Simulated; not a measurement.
A series of calculations on CH3NO2Si

### Relaxation

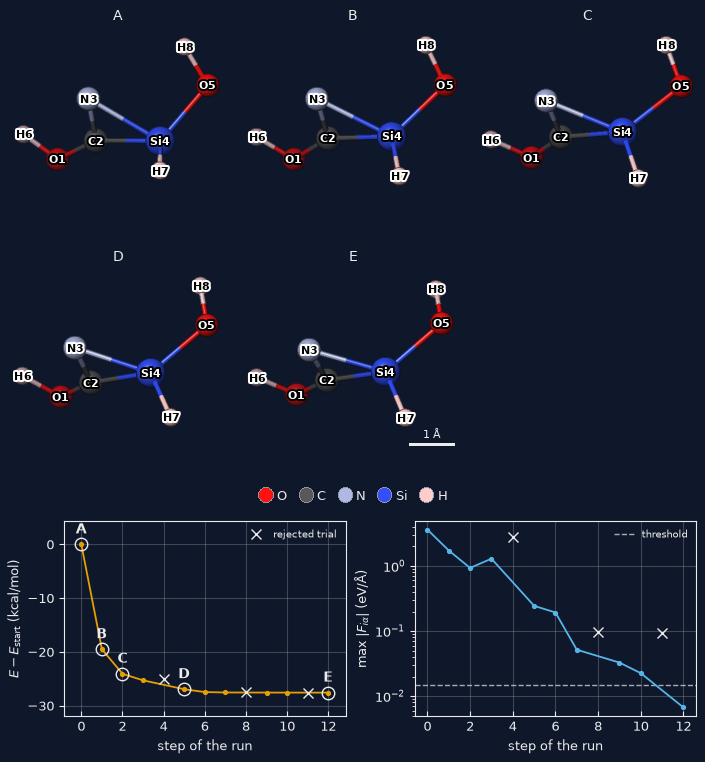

Frames of a relaxation of CH3NO2Si, marked on the history of the run. Style: ball-and-stick. Shown from a free direction.

The run was meant to prepare an end point of a later path (torsion) calculation, from a guessed geometry; whether the relaxed structure still is that end point isn't judged here.

All numbers below come from RKS PBE-D4/def2-SVP. Set-up: no spin polarisation; force threshold 0.015 eV/Å; at most 40 steps.

Describe the path.

Over 9 accepted moves (12 points after the start) the energy falls by 27.5 kcal/mol. The largest force component goes from 3.6 to 0.0067 eV/Å. The line search rejected the trial steps at points 4, 8, 11 of the run, counted from 0. The atom that moves furthest after the best rigid fit is H8 (0.59 Å). By element the largest moves are H 0.59 Å, N 0.47 Å, Si 0.45 Å, O 0.28 Å, C 0.09 Å. Some distances before and after: C2–Si4 1.695 → 1.792 Å, N3–Si4 1.877 → 1.795 Å, C2–N3 1.237 → 1.309 Å, O5–H8 1.017 → 0.974 Å. Among the angles between lasting bonds that change: N3–Si4–O5 100.1° → 122.8°, N3–Si4–H7 105.7° → 122.1°, N3–C2–Si4 77.9° → 68.7°. Cost: 44 s on 1 thread of Intel(R) Xeon(R) Processor @ 2.70GHz, with other jobs on the host, peak memory 0.16 GiB. From step 0 to 1: Si4 moves most (0.19 Å), energy −19.5 kcal/mol. From step 1 to 2: Si4 moves most (0.19 Å), energy −4.55 kcal/mol. From step 2 to 5: H8 moves most (0.19 Å), energy −2.88 kcal/mol. From step 5 to 12: H8 moves most (0.14 Å), energy −0.63 kcal/mol.

```json
{"step": "0", "E − E(0), kcal/mol": "0.00", "largest force component, eV/Å": "3.6315", "note": ""}
{"step": "1", "E − E(0), kcal/mol": "-19.49", "largest force component, eV/Å": "1.7337", "note": ""}
{"step": "2", "E − E(0), kcal/mol": "-24.05", "largest force component, eV/Å": "0.9360", "note": ""}
{"step": "3", "E − E(0), kcal/mol": "-25.27", "largest force component, eV/Å": "1.2987", "note": ""}
{"step": "4", "E − E(0), kcal/mol": "-25.10", "largest force component, eV/Å": "2.8411", "note": "rejected"}
{"step": "5", "E − E(0), kcal/mol": "-26.92", "largest force component, eV/Å": "0.2447", "note": ""}
{"step": "6", "E − E(0), kcal/mol": "-27.45", "largest force component, eV/Å": "0.1931", "note": ""}
{"step": "7", "E − E(0), kcal/mol": "-27.52", "largest force component, eV/Å": "0.0517", "note": ""}
{"step": "8", "E − E(0), kcal/mol": "-27.52", "largest force component, eV/Å": "0.0954", "note": "rejected"}
{"step": "9", "E − E(0), kcal/mol": "-27.54", "largest force component, eV/Å": "0.0328", "note": ""}
{"step": "10", "E − E(0), kcal/mol": "-27.55", "largest force component, eV/Å": "0.0225", "note": ""}
{"step": "11", "E − E(0), kcal/mol": "-27.54", "largest force component, eV/Å": "0.0950", "note": "rejected"}
{"step": "12", "E − E(0), kcal/mol": "-27.55", "largest force component, eV/Å": "0.0067", "note": ""}
```

### Relaxation

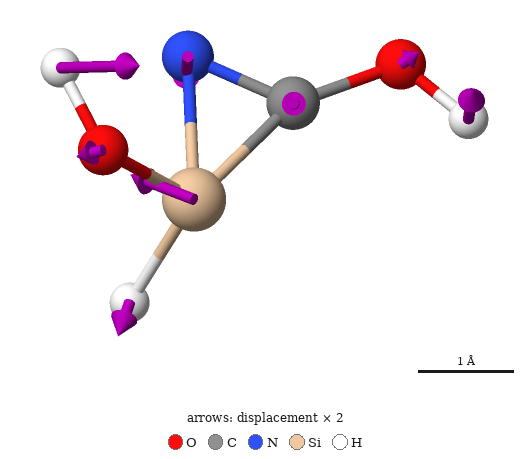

A relaxation of CH₃NO₂Si. The starting structure is drawn; purple arrows show the displacements, 2 times their true length. The two geometries are superimposed by the best rigid fit.

Style: ball-and-stick. Shown at a tilt.

The run was meant to prepare an end point of a later path (torsion) calculation, from a guessed geometry; whether the relaxed structure still is that end point isn't judged here.

The calculation used RKS PBE-D4/def2-SVP. (no spin polarisation; force threshold 0.015 eV/Å; at most 40 steps)

**Atoms of which element are displaced furthest, and by how much?**

Hydrogen: up to 0.66 Å, against 0.47 Å for nitrogen.

**Describe the change and its energy.**

The largest move after the best rigid fit is that of an H atom, 0.66 Å. Largest moves by element: H 0.66 Å, N 0.47 Å, Si 0.46 Å, O 0.17 Å, C 0.16 Å. Some distances before and after: C–Si 1.695 → 1.797 Å, N–Si 1.877 → 1.796 Å, C–N 1.237 → 1.304 Å, C–O 1.292 → 1.342 Å. Bond angles that change, for instance: N–Si–O 100.1° → 122.2°, N–Si–H 105.7° → 122.2°, N–C–Si 77.9° → 68.7°. Over 10 accepted moves (12 points after the start) the energy falls by 103.5 kJ/mol. Largest force component: 3.3 eV/Å at the start, 0.011 eV/Å at the end. The line search rejected the trial steps at points 6, 10 of the run, counted from 0.

### Path

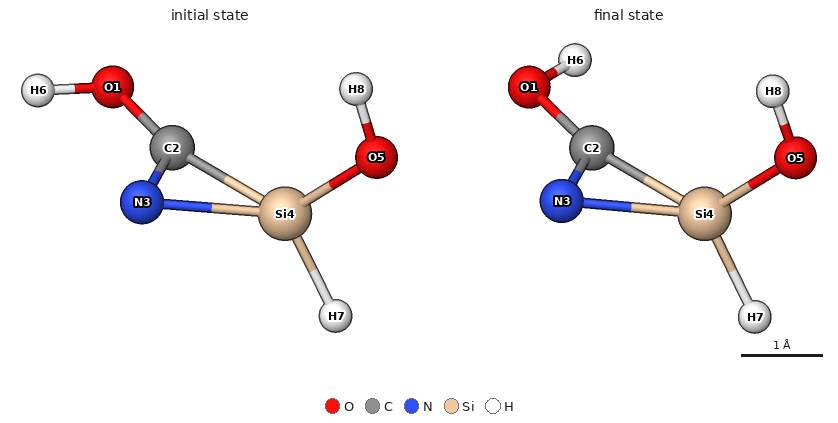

The two relaxed end points of a path for CH₃NO₂Si. A ball-and-stick model, seen at a tilt.

Computed with RKS PBE-D4/def2-SVP.

Settings: 7 movable images; climbing image; force threshold 0.05 eV/Å; iteration limit 60.

Start:
```xyz
8

O    -0.7930    0.9641    1.8131
C    -0.2421    0.2196    0.8575
N     1.0025   -0.1670    0.7316
Si   -0.0066   -0.7370   -0.6394
O     0.1561   -0.1457   -2.1876
H    -0.0623    1.1831    2.4434
H    -0.3678   -2.1671   -0.8114
H     0.4052    0.7929   -2.2631
```

End:
```xyz
8

O    -0.1232    0.9666    2.0255
C     0.1316    0.1973    0.9563
N     1.2818   -0.3107    0.6120
Si    0.0071   -0.7131   -0.5876
O     0.0079   -0.0791   -2.1299
H    -1.0798    1.1624    2.0223
H    -0.5348   -2.0882   -0.7352
H     0.4015    0.8076   -2.2194
```

### What barrier does the band find between them, and by what path?

The highest point, image 4, lies 11.3 kcal/mol above the start and 9.1 kcal/mol above the end; the end is at +2.2 kcal/mol relative to the start. The motion is a rotation about the O1–C2 bond by about 185°. No bond forms or breaks between the ends. Bond angles that change up to the highest image, for instance: C2–O1–H6 106.0° → 109.6°, N3–Si4–H7 122.1° → 120.0°. The band converged in 9 iterations. The largest component of the band force went from 33 to 0.043 eV/Å. The climbing image converged on the top of the path. Its vibrational analysis gives one imaginary mode (576i cm⁻¹), as a transition state must have.

Energies of the converged images:

```csv
image,path (Å),E (kcal/mol)
0,0.00,0.0
1,0.29,0.8
2,0.57,3.9
3,0.86,8.9
4,1.14,11.3
5,1.44,9.2
6,1.73,5.3
7,2.02,2.8
8,2.31,2.2
```

The geometry at the top of the path:

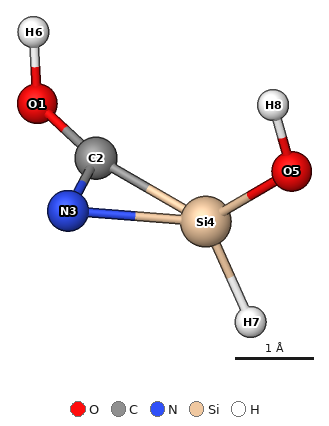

The run took 3 min on 1 thread of Intel(R) Xeon(R) Processor @ 2.70GHz (shared host), peak memory 0.13 GiB.
